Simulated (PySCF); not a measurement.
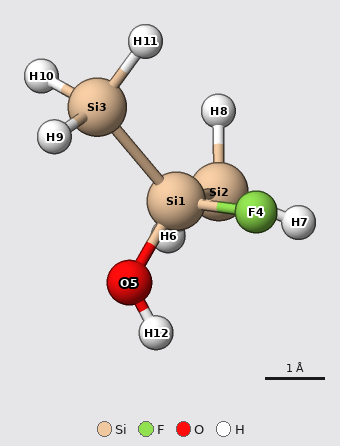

Figure 1. The starting structure (ball-and-stick view, seen at a tilt; atoms are numbered from 1 in the order of the input).

**Geometry relaxation of Si$_{3}$H$_{7}$OF**

System: Si$_{3}$H$_{7}$OF, SMILES O[Si](F)([SiH3])[SiH3].
Method: PBE0-D3(BJ)/def2-SVP geometry optimisation, gas phase (PySCF 2.14.0).

### The input
```
{"job": {"xc": "PBE0", "basis": "def2-SVP", "d3": "d3bj", "grid": 2, "kind": "geom", "shake": 0.01}, "charge": 0, "multiplicity": 1}
Si     0.475946    -0.303166     0.047809
Si    -0.076056     1.361972     1.587569
Si    -1.031119    -1.148788    -1.523793
F      1.036289    -1.516447     0.961024
O      1.764684     0.106340    -0.855783
H      0.321121     2.707157     1.122919
H      0.576234     1.196658     2.902180
H     -1.502930     1.406168     1.816536
H     -0.391366    -1.767938    -2.666043
H     -1.893371    -0.084386    -2.003507
H     -1.891068    -2.164586    -0.902912
H      2.650127     0.179431    -0.469000
```

The first line tells a small driver script what to run in PySCF; the rest is the geometry in Å.

Run as:
```bash
OMP_NUM_THREADS=1 python <driver script> task.json out
```

### Output
```
step   0  E = -1046.88145682  max force = 0.024054
step   1  E = -1046.88926639  max force = 0.003527
step   2  E = -1046.88957668  max force = 0.001666
step   3  E = -1046.88997788  max force = 0.003448
step   4  E = -1046.89025833  max force = 0.003341
step   5  E = -1046.89058137  max force = 0.001780
step   6  E = -1046.89075987  max force = 0.000855
step   7  E = -1046.89089137  max force = 0.001538
step   8  E = -1046.89104177  max force = 0.001729
step   9  E = -1046.89125686  max force = 0.002296
step  10  E = -1046.89143043  max force = 0.002153
step  11  E = -1046.89154074  max force = 0.001072
step  12  E = -1046.89159025  max force = 0.000496
step  13  E = -1046.89162511  max force = 0.000781
step  14  E = -1046.89165221  max force = 0.000821
step  15  E = -1046.89166201  max force = 0.000494
step  16  E = -1046.89166469  max force = 0.000161
optimisation converged
```

### Trajectory as extended XYZ (Å, eV, eV/Å), 9 of the 17 frames kept, from step=0 to step=16
```
12
Properties=species:S:1:pos:R:3:forces:R:3 step=0 energy=-28487.09544
Si    0.4759   -0.3032    0.0478   -0.0551  -0.1946   0.1375
Si   -0.0761    1.3620    1.5876    0.3418   0.1945  -0.0561
Si   -1.0311   -1.1488   -1.5238   -0.1045   0.0775   0.6905
F     1.0363   -1.5165    0.9610   -0.0972  -0.7302   0.5937
O     1.7647    0.1063   -0.8558    1.2369   0.5778  -0.7949
H     0.3211    2.7072    1.1229    0.1212   0.2838  -0.3023
H     0.5762    1.1967    2.9022    0.2456  -0.2586   0.2631
H    -1.5029    1.4062    1.8165   -1.0356  -0.0242   0.1531
H    -0.3914   -1.7679   -2.6660    0.6058  -0.3203  -0.6294
H    -1.8934   -0.0844   -2.0035   -0.5134   0.6943  -0.2973
H    -1.8911   -2.1646   -0.9029   -0.3098  -0.3359   0.3130
H     2.6501    0.1794   -0.4690   -0.4359   0.0360  -0.0710
12
Properties=species:S:1:pos:R:3:forces:R:3 step=2 energy=-28487.31639
Si    0.5701   -0.3532    0.0416   -0.0036  -0.0068   0.0508
Si   -0.1000    1.3393    1.5422    0.0306  -0.0105   0.0133
Si   -1.0628   -1.1049   -1.4654    0.0169   0.0118  -0.0143
F     1.0282   -1.6182    0.9764   -0.0294   0.0164  -0.0524
O     1.8661    0.1164   -0.8836    0.0283  -0.0857  -0.0245
H     0.2779    2.6798    0.9954   -0.0088  -0.0012  -0.0047
H     0.5783    1.1412    2.8614    0.0008   0.0291   0.0005
H    -1.5809    1.3156    1.7500   -0.0071  -0.0294   0.0048
H    -0.3921   -1.7564   -2.6310   -0.0274  -0.0155  -0.0036
H    -1.8974    0.0404   -1.9431    0.0207   0.0177  -0.0085
H    -1.9587   -2.0885   -0.7838    0.0040   0.0061   0.0135
H     2.7098    0.2612   -0.4430   -0.0250   0.0678   0.0252
12
Properties=species:S:1:pos:R:3:forces:R:3 step=4 energy=-28487.33494
Si    0.5913   -0.3888    0.0410    0.0154   0.0663  -0.0799
Si   -0.0816    1.3033    1.5375   -0.1276  -0.0268   0.0154
Si   -1.0562   -1.0773   -1.4729   -0.0319   0.0381  -0.0425
F     1.0078   -1.6712    0.9599    0.0190  -0.1197   0.0865
O     1.9016    0.0645   -0.8700    0.1718   0.0339   0.0663
H     0.2039    2.6461    0.9437   -0.0251   0.0068  -0.0173
H     0.6221    1.2038    2.8535    0.0270  -0.0209  -0.0136
H    -1.5593    1.1800    1.7703    0.0780   0.0294   0.0111
H    -0.4770   -1.8238   -2.6342    0.0078   0.0296   0.0689
H    -1.7836    0.1331   -1.9751    0.0001  -0.0568   0.0075
H    -2.0158   -1.9622   -0.7434   -0.0348   0.0268  -0.0194
H     2.6853    0.3651   -0.3933   -0.0996  -0.0066  -0.0831
12
Properties=species:S:1:pos:R:3:forces:R:3 step=6 energy=-28487.34859
Si    0.6158   -0.4273    0.0445    0.0091   0.0090  -0.0440
Si   -0.0769    1.2603    1.5349   -0.0230  -0.0052   0.0036
Si   -1.0547   -1.0395   -1.4768   -0.0074  -0.0007   0.0009
F     0.9826   -1.7296    0.9618    0.0094  -0.0085   0.0106
O     1.9491    0.0107   -0.8438   -0.0274   0.0336   0.0438
H     0.0748    2.5988    0.8831   -0.0134  -0.0011  -0.0041
H     0.7131    1.2503    2.8048    0.0251  -0.0070  -0.0114
H    -1.5216    1.0478    1.8616    0.0081   0.0085   0.0168
H    -0.5284   -1.8926   -2.5839    0.0195  -0.0064   0.0101
H    -1.6526    0.2059   -2.0515   -0.0024  -0.0055  -0.0046
H    -2.1187   -1.7848   -0.7362   -0.0109   0.0117  -0.0094
H     2.6560    0.4727   -0.3815    0.0133  -0.0283  -0.0123
12
Properties=species:S:1:pos:R:3:forces:R:3 step=8 energy=-28487.35626
Si    0.5986   -0.4321    0.0461   -0.0484  -0.0338   0.0688
Si   -0.0766    1.2464    1.5535    0.0758   0.0118  -0.0188
Si   -1.0601   -1.0263   -1.4964    0.0334  -0.0155  -0.0009
F     0.9570   -1.7421    0.9611   -0.0227   0.0587  -0.0473
O     1.9406    0.0049   -0.8265   -0.0889   0.0033  -0.0628
H    -0.0502    2.5761    0.8667    0.0021  -0.0035   0.0046
H     0.8457    1.2898    2.7313   -0.0012   0.0239   0.0007
H    -1.4679    0.9884    2.0290   -0.0302  -0.0333   0.0232
H    -0.5123   -1.9559   -2.5274   -0.0115  -0.0263  -0.0269
H    -1.5733    0.2111   -2.1591    0.0159   0.0262  -0.0170
H    -2.2005   -1.6785   -0.7834    0.0150  -0.0133   0.0187
H     2.6376    0.4908   -0.3779    0.0608   0.0019   0.0577
12
Properties=species:S:1:pos:R:3:forces:R:3 step=10 energy=-28487.36683
Si    0.5395   -0.4200    0.0462   -0.0449  -0.0457   0.1065
Si   -0.0610    1.2370    1.6026    0.0548   0.0355  -0.0421
Si   -1.0674   -1.0145   -1.5486    0.0260  -0.0030  -0.0083
F     0.8947   -1.7427    0.9443   -0.0265   0.0279  -0.0294
O     1.8848    0.0276   -0.8128   -0.0122   0.0304  -0.1107
H    -0.2895    2.5348    0.8936    0.0016  -0.0007   0.0041
H     1.0725    1.4128    2.5658   -0.0179   0.0220   0.0128
H    -1.2985    0.8795    2.3570   -0.0111  -0.0408   0.0117
H    -0.5074   -2.0741   -2.4401   -0.0271  -0.0120  -0.0210
H    -1.4302    0.1870   -2.3600    0.0153   0.0125  -0.0075
H    -2.3042   -1.5206   -0.8796    0.0132  -0.0168   0.0246
H     2.6053    0.4658   -0.3514    0.0287  -0.0092   0.0593
12
Properties=species:S:1:pos:R:3:forces:R:3 step=12 energy=-28487.37118
Si    0.5311   -0.4110    0.0426    0.0204  -0.0009  -0.0133
Si   -0.0532    1.2411    1.6084   -0.0184   0.0022   0.0056
Si   -1.0676   -1.0093   -1.5582   -0.0106   0.0085   0.0008
F     0.8866   -1.7378    0.9315    0.0061  -0.0104   0.0139
O     1.8723    0.0461   -0.8232    0.0255   0.0124  -0.0019
H    -0.3740    2.5224    0.9065   -0.0087  -0.0032  -0.0033
H     1.1083    1.4806    2.5230   -0.0002   0.0022  -0.0011
H    -1.2339    0.8202    2.4231    0.0068   0.0006  -0.0069
H    -0.5351   -2.0981   -2.4323   -0.0016   0.0062   0.0054
H    -1.4009    0.1855   -2.3934   -0.0068  -0.0061   0.0063
H    -2.3094   -1.4858   -0.8753   -0.0026   0.0038  -0.0016
H     2.6144    0.4188   -0.3357   -0.0097  -0.0153  -0.0038
12
Properties=species:S:1:pos:R:3:forces:R:3 step=14 energy=-28487.37287
Si    0.5542   -0.4129    0.0372    0.0287   0.0109  -0.0387
Si   -0.0575    1.2361    1.5963   -0.0118  -0.0115   0.0104
Si   -1.0699   -0.9950   -1.5448   -0.0076   0.0030   0.0017
F     0.9107   -1.7392    0.9265    0.0094  -0.0023   0.0062
O     1.8957    0.0415   -0.8327   -0.0171  -0.0105   0.0422
H    -0.4404    2.4950    0.8855   -0.0050   0.0001  -0.0035
H     1.0963    1.5330    2.5034    0.0044   0.0005  -0.0040
H    -1.2137    0.7682    2.4204    0.0006   0.0090  -0.0010
H    -0.5750   -2.0934   -2.4282    0.0059   0.0014   0.0028
H    -1.4002    0.2044   -2.3740   -0.0058  -0.0018   0.0039
H    -2.3067   -1.4496   -0.8378   -0.0018   0.0039  -0.0021
H     2.6452    0.3844   -0.3346    0.0002  -0.0027  -0.0178
12
Properties=species:S:1:pos:R:3:forces:R:3 step=16 energy=-28487.37321
Si    0.5613   -0.4137    0.0360    0.0021  -0.0016   0.0003
Si   -0.0603    1.2345    1.5928    0.0032  -0.0001  -0.0017
Si   -1.0723   -0.9918   -1.5380    0.0015  -0.0017   0.0003
F     0.9238   -1.7380    0.9265   -0.0012   0.0032  -0.0032
O     1.9004    0.0388   -0.8358   -0.0083  -0.0027   0.0067
H    -0.4702    2.4812    0.8752    0.0000   0.0004  -0.0009
H     1.0972    1.5565    2.4865    0.0005   0.0018  -0.0005
H    -1.2030    0.7578    2.4300   -0.0007  -0.0003   0.0019
H    -0.5839   -2.0925   -2.4221   -0.0007  -0.0006  -0.0016
H    -1.4039    0.2080   -2.3659    0.0000   0.0009   0.0008
H    -2.3083   -1.4394   -0.8253    0.0010  -0.0021   0.0015
H     2.6577    0.3713   -0.3429    0.0025   0.0029  -0.0037
```

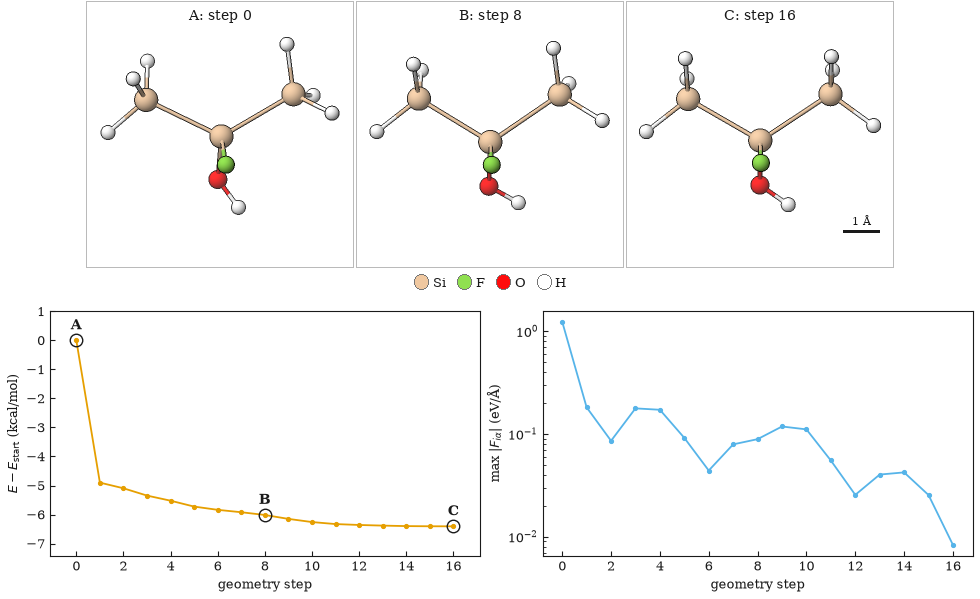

Figure 2. Frames of the relaxation (ball-and-stick view, seen at a tilt) above the curves, on which the letters mark them (steps are counted from 0).

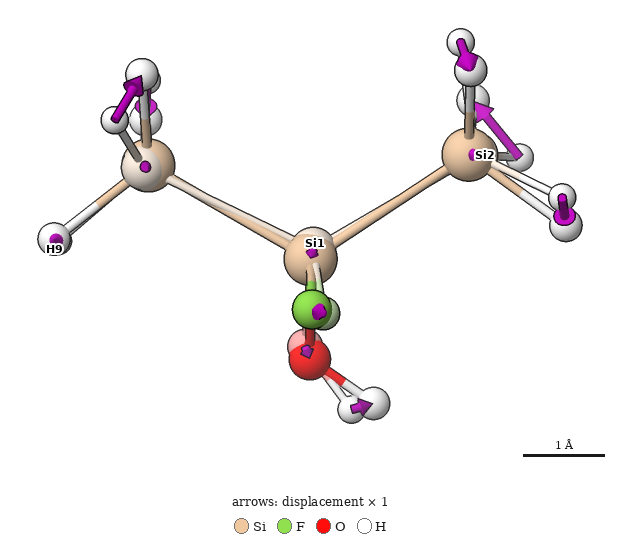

Figure 3. Start (faint) and end (solid) with the displacements as pink arrows, at true length (ball-and-stick view, seen at a tilt). The two geometries are laid on each other by the best rigid fit. The atom that moves furthest after the best rigid fit is H6 (0.92 Å). Largest moves by element: H 0.92 Å, F 0.23 Å, O 0.17 Å, Si 0.14 Å. Among the contacts that change: Si2–H8 1.446 → 1.495 Å, Si1–O5 1.626 → 1.661 Å, Si3–H11 1.469 → 1.495 Å, Si2–H6 1.478 → 1.496 Å. Among the angles that change: Si2–Si1–Si3 123.3° → 115.7°, F4–Si1–O5 103.2° → 109.1°, Si1–O5–H12 121.4° → 117.4°. After 16 geometry steps the energy has fallen by 6.41 kcal/mol. The largest force component goes from 1.2 to 0.0083 eV/Å. (Atoms are counted from 1 in the order of the input.)

### Summary

```csv
quantity,value
outcome,converged
total energy,−1046.891665 hartree
dipole moment,1.39 D
point group,C1
hardware,"1 CPU thread, shared host"
wall time,1.9 min
peak memory,0.62 GiB
```

Hardware used: one thread of Arm Neoverse V2. The machine was shared with other jobs.
